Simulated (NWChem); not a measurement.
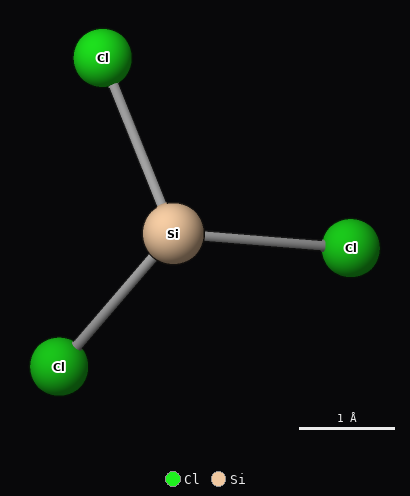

The input geometry (ball-and-stick view, seen at a tilt). Bond lengths as drawn: Cl–Si 2.04 Å.

## Run report: SiCl₃, geometry relaxation (part 1 of 4)

SiCl₃, multiplicity 2, SMILES Cl[Si](Cl)Cl, computed with HF/6-31G*, UHF (NWChem 7.3.0).

The geometry comes from this level: PBE0-D4/def2-TZVP.

Input file
```
start cl3si
title "Cl3Si hf"
memory stack 880 mb heap 220 mb global 1100 mb
geometry units angstroms
  Cl    -1.524800    -0.591600     1.030100
  Si     0.116100     0.389400     0.310600
  Cl     1.694700    -0.903800     0.219000
  Cl    -0.286000     1.105900    -1.559700
end
basis spherical bse
  * library 6-31G*
end
scf
  doublet
  uhf
  thresh 1e-07
  maxiter 80
  print low
end
driver
  maxiter 60
end
freq
  temp 2 298.15 500
end
task scf optimize
task scf frequencies
```

Launch command:
```bash
nwchem cl3si.nw > cl3si.out
```

Log
```
Northwest Computational Chemistry Package (NWChem) 7.3.0
             --------------------------------------------------------

           Job information
           ---------------

    nwchem branch   = 7.3.0
    use scalapack   = T
    input           = cl3si.nw
    prefix          = cl3si.
    data base       = ./cl3si.db
    status          = startup
    nproc           =        1

           Memory information
           ------------------

    heap     =     28835836 doubles =      220.0 Mbytes
    stack    =    115343361 doubles =      880.0 Mbytes
    global   =    144179200 doubles =     1100.0 Mbytes (distinct from heap & stack)
    total    =    288358397 doubles =     2200.0 Mbytes
    verify   = yes
    hardfail = no

           Directory information
           ---------------------

  0 permanent = .
  0 scratch   = .

                                NWChem Input Module
                                -------------------

                                     Cl3Si hf
                                     --------

 Scaling coordinates for geometry "geometry" by  1.889725989
 (inverse scale =  0.529177249)

 C3  symmetry detected

          ------
          auto-z
          ------
  Looking for out-of-plane bends
  no constraints, skipping    0.0000000000000000
  no constraints, skipping    0.0000000000000000

                             Geometry "geometry" -> ""
                             -------------------------

 Output coordinates in angstroms (scale by  1.889725989 to convert to a.u.)

  No.       Tag          Charge          X              Y              Z
 ---- ---------------- ---------- -------------- -------------- --------------
    1 Cl                  17.0000    -1.85942022    -0.50028610    -0.14688420
    2 Si                  14.0000     0.00000000     0.00000000     0.53507817
    3 Cl                  17.0000     1.36297058    -1.36016210    -0.14688420
    4 Cl                  17.0000     0.49644964     1.86044820    -0.14688420

      Atomic Mass
      -----------

      Cl                34.968850
      Si                27.976930

 Effective nuclear repulsion energy (a.u.)     322.5275121544

            Nuclear Dipole moment (a.u.)
            ----------------------------
        X                 Y               Z
 ---------------- ---------------- ----------------
     0.0000000000     0.0000000000     0.0000000000

      Symmetry information
      --------------------

 Group name             C3
 Group number              5
 Group order               3
 No. of unique centers     2

      Symmetry unique atoms

     1    2

                                Z-matrix (autoz)
                                --------

 Units are Angstrom for bonds and degrees for angles

      Type          Name      I     J     K     L     M      Value
      ----------- --------  ----- ----- ----- ----- ----- ----------
    1 Stretch                  1     2                       2.04274
    2 Stretch                  2     3                       2.04274
    3 Stretch                  2     4                       2.04274
    4 Bend                     1     2     3               109.44003
    5 Bend                     1     2     4               109.44003
    6 Bend                     3     2     4               109.44003

            XYZ format geometry
            -------------------
     4
 geometry
 Cl                   -1.85942022    -0.50028610    -0.14688420
 Si                    0.00000000     0.00000000     0.53507817
 Cl                    1.36297058    -1.36016210    -0.14688420
 Cl                    0.49644964     1.86044820    -0.14688420

 ==============================================================================
                                internuclear distances
 ------------------------------------------------------------------------------
       center one      |      center two      | atomic units |  angstroms
 ------------------------------------------------------------------------------
    2 Si               |   1 Cl               |     3.86023  |     2.04274
    3 Cl               |   2 Si               |     3.86023  |     2.04274
    4 Cl               |   2 Si               |     3.86023  |     2.04274
 ------------------------------------------------------------------------------
                         number of included internuclear distances:          3
 ==============================================================================

 ==============================================================================
                                 internuclear angles
 ------------------------------------------------------------------------------
        center 1       |       center 2       |       center 3       |  degrees
 ------------------------------------------------------------------------------
    1 Cl               |   2 Si               |   3 Cl               |   109.44
    1 Cl               |   2 Si               |   4 Cl               |   109.44
    3 Cl               |   2 Si               |   4 Cl               |   109.44
 ------------------------------------------------------------------------------
                            number of included internuclear angles:          3
 ==============================================================================

 Summary of "ao basis" -> "" (spherical)
 ------------------------------------------------------------------------------
       Tag                 Description            Shells   Functions and Types
 ---------------- ------------------------------  ------  ---------------------
 *                           6-31G*                   on all atoms

                           NWChem Geometry Optimization
                           ----------------------------

                                     Cl3Si hf

  no constraints, skipping    0.0000000000000000
 maximum gradient threshold         (gmax) =   0.000450
 rms gradient threshold             (grms) =   0.000300
 maximum cartesian step threshold   (xmax) =   0.001800
 rms cartesian step threshold       (xrms) =   0.001200
 fixed trust radius                (trust) =   0.300000
 maximum step size to saddle      (sadstp) =   0.100000
 energy precision                  (eprec) =   1.0D-07
 maximum number of steps          (nptopt) =   60
 initial hessian option           (inhess) =    0
 line search option               (linopt) =    1
 hessian update option            (modupd) =    1
 saddle point option              (modsad) =    0
 initial eigen-mode to follow     (moddir) =    0
 initial variable to follow       (vardir) =    0
 follow first negative mode     (firstneg) =    T
 apply conjugacy                    (opcg) =    F
 source of zmatrix                         =   autoz

          -------------------
          Energy Minimization
          -------------------

 Names of Z-matrix variables
    1              2              3              4              5
    6

 Variables with the same non-blank name are constrained to be equal

 Using diagonal initial Hessian
 Scaling for Hessian diagonals: bonds = 1.00  angles = 0.25  torsions = 0.10

          --------
          Step   0
          --------

                         Geometry "geometry" -> "geometry"
                         ---------------------------------

 Output coordinates in angstroms (scale by  1.889725989 to convert to a.u.)

  No.       Tag          Charge          X              Y              Z
 ---- ---------------- ---------- -------------- -------------- --------------
    1 Cl                  17.0000    -1.85942022    -0.50028610    -0.14688420
    2 Si                  14.0000     0.00000000     0.00000000     0.53507817
    3 Cl                  17.0000     1.36297058    -1.36016210    -0.14688420
    4 Cl                  17.0000     0.49644964     1.86044820    -0.14688420

      Atomic Mass
      -----------

      Cl                34.968850
      Si                27.976930

 Effective nuclear repulsion energy (a.u.)     322.5275121544

            Nuclear Dipole moment (a.u.)
            ----------------------------
        X                 Y               Z
 ---------------- ---------------- ----------------
     0.0000000000     0.0000000000     0.0000000000

      Symmetry information
      --------------------

 Group name             C3
 Group number              5
 Group order               3
 No. of unique centers     2

      Symmetry unique atoms

     1    2

                      Basis "ao basis" -> "ao basis" (spherical)
                      -----
  [basis functions not shown]

 Summary of "ao basis" -> "ao basis" (spherical)
 ------------------------------------------------------------------------------
       Tag                 Description            Shells   Functions and Types
 ---------------- ------------------------------  ------  ---------------------
 Cl                          6-31G*                  8       18   4s3p1d
 Si                          6-31G*                  8       18   4s3p1d

                                 NWChem SCF Module
                                 -----------------

                                     Cl3Si hf

  ao basis        = "ao basis"
  functions       =    72
  atoms           =     4
  alpha electrons =    33
  beta  electrons =    32
  charge          =   0.00
  wavefunction    = UHF
  input vectors   = atomic
  output vectors  = ./cl3si.movecs
  use symmetry    = T
  symmetry adapt  = T

 Forming initial guess at       0.1s

 Starting SCF solution at       0.3s

       Final UHF  results
       ------------------

         Total SCF energy =  -1667.469006311294
      One electron energy =  -2949.105339646449
      Two electron energy =    959.108821180764
 Nuclear repulsion energy =    322.527512154390

                       Sz =      0.5000
                 Sz(Sz+1) =      0.7500
                      S^2 =      0.7542

        Time for solution =      6.3s

                              NWChem Gradients Module
                              -----------------------

                         UHF ENERGY GRADIENTS

    atom               coordinates                        gradient
                 x          y          z           x          y          z
   1 Cl     -3.513795  -0.945404  -0.277571    0.001897   0.000510   0.000322
   2 Si      0.000000   0.000000   1.011151    0.000000  -0.000000  -0.000966
   3 Cl      2.575641  -2.570334  -0.277571   -0.001391   0.001388   0.000322
   4 Cl      0.938154   3.515737  -0.277571   -0.000507  -0.001898   0.000322

  no constraints, skipping    0.0000000000000000

@ ---- ---------------- -------- -------- -------- -------- -------- --------
@    0   -1667.46900631  0.0D+00  0.00196  0.00148  0.00000  0.00000      8.5

                                Z-matrix (autoz)
                                --------

 Units are Angstrom for bonds and degrees for angles

      Type          Name      I     J     K     L     M      Value     Gradient
      ----------- --------  ----- ----- ----- ----- ----- ---------- ----------
    1 Stretch                  1     2                       2.04274   -0.00196
    2 Stretch                  2     3                       2.04274   -0.00196
    3 Stretch                  2     4                       2.04274   -0.00196
    4 Bend                     1     2     3               109.44003   -0.00072
    5 Bend                     1     2     4               109.44003   -0.00072
    6 Bend                     3     2     4               109.44003   -0.00072

  no constraints, skipping    0.0000000000000000
  no constraints, skipping    0.0000000000000000
  no constraints, skipping    0.0000000000000000
  no constraints, skipping    0.0000000000000000
                                 NWChem SCF Module
                                 -----------------

                                     Cl3Si hf

  ao basis        = "ao basis"
  functions       =    72
  atoms           =     4
  alpha electrons =    33
  beta  electrons =    32
  charge          =   0.00
  wavefunction    = UHF
  input vectors   = ./cl3si.movecs
  output vectors  = ./cl3si.movecs
  use symmetry    = T
  symmetry adapt  = T

 Forming initial guess at       8.5s

 Starting SCF solution at       8.5s

       Final UHF  results
       ------------------

         Total SCF energy =  -1667.469028247457
      One electron energy =  -2947.912523022453
      Two electron energy =    958.506541486452
 Nuclear repulsion energy =    321.936953288543

                       Sz =      0.5000
                 Sz(Sz+1) =      0.7500
                      S^2 =      0.7542

        Time for solution =      4.6s

 Line search:
     step= 1.00 grad=-4.5D-05 hess= 2.3D-05 energy=  -1667.469028 mode=accept
 new step= 1.00                   predicted energy=  -1667.469028
  no constraints, skipping    0.0000000000000000
  no constraints, skipping    0.0000000000000000
  no constraints, skipping    0.0000000000000000
  no constraints, skipping    0.0000000000000000

          --------
          Step   1
          --------

                         Geometry "geometry" -> "geometry"
                         ---------------------------------

 Output coordinates in angstroms (scale by  1.889725989 to convert to a.u.)

  No.       Tag          Charge          X              Y              Z
 ---- ---------------- ---------- -------------- -------------- --------------
    1 Cl                  17.0000    -1.86461462    -0.50168367    -0.14478658
    2 Si                  14.0000     0.00000000     0.00000000     0.52878529
    3 Cl                  17.0000     1.36677811    -1.36396179    -0.14478658
    4 Cl                  17.0000     0.49783650     1.86564546    -0.14478658

      Atomic Mass
      -----------

      Cl                34.968850
      Si                27.976930

 Effective nuclear repulsion energy (a.u.)     321.9369532885

            Nuclear Dipole moment (a.u.)
            ----------------------------
        X                 Y               Z
 ---------------- ---------------- ----------------
     0.0000000000     0.0000000000     0.0356754046

      Symmetry information
      --------------------

 Group name             C3
 Group number              5
 Group order               3
 No. of unique centers     2

      Symmetry unique atoms

     1    2

                                 NWChem SCF Module
                                 -----------------

                                     Cl3Si hf

  ao basis        = "ao basis"
  functions       =    72
  atoms           =     4
  alpha electrons =    33
  beta  electrons =    32
  charge          =   0.00
  wavefunction    = UHF
  input vectors   = ./cl3si.movecs
  output vectors  = ./cl3si.movecs
  use symmetry    = T
  symmetry adapt  = T

  The SCF is already converged

         Total SCF energy =  -1667.469028247457

                              NWChem Gradients Module
                              -----------------------

                         UHF ENERGY GRADIENTS

    atom               coordinates                        gradient
                 x          y          z           x          y          z
   1 Cl     -3.523611  -0.948045  -0.273607    0.000684   0.000184   0.000469
   2 Si      0.000000   0.000000   0.999259    0.000000  -0.000000  -0.001406
   3 Cl      2.582836  -2.577514  -0.273607   -0.000501   0.000500   0.000469
   4 Cl      0.940775   3.525559  -0.273607   -0.000183  -0.000684   0.000469

  no constraints, skipping    0.0000000000000000

  ---- ---------------- -------- -------- -------- -------- -------- --------
@    1   -1667.46902825 -2.2D-05  0.00082  0.00066  0.00646  0.01198     15.0

                                Z-matrix (autoz)
                                --------

 Units are Angstrom for bonds and degrees for angles

      Type          Name      I     J     K     L     M      Value     Gradient
      ----------- --------  ----- ----- ----- ----- ----- ---------- ----------
    1 Stretch                  1     2                       2.04504   -0.00082
    2 Stretch                  2     3                       2.04504   -0.00082
    3 Stretch                  2     4                       2.04504   -0.00082
    4 Bend                     1     2     3               109.71087    0.00043
    5 Bend                     1     2     4               109.71087    0.00043
    6 Bend                     3     2     4               109.71087    0.00043
```

Time and hardware: the NWChem run behind this (4 atoms in its input) needed 60 s of wall time on one thread of AMD EPYC 7R43 (Zen 3). The host was shared, so the time is rough.
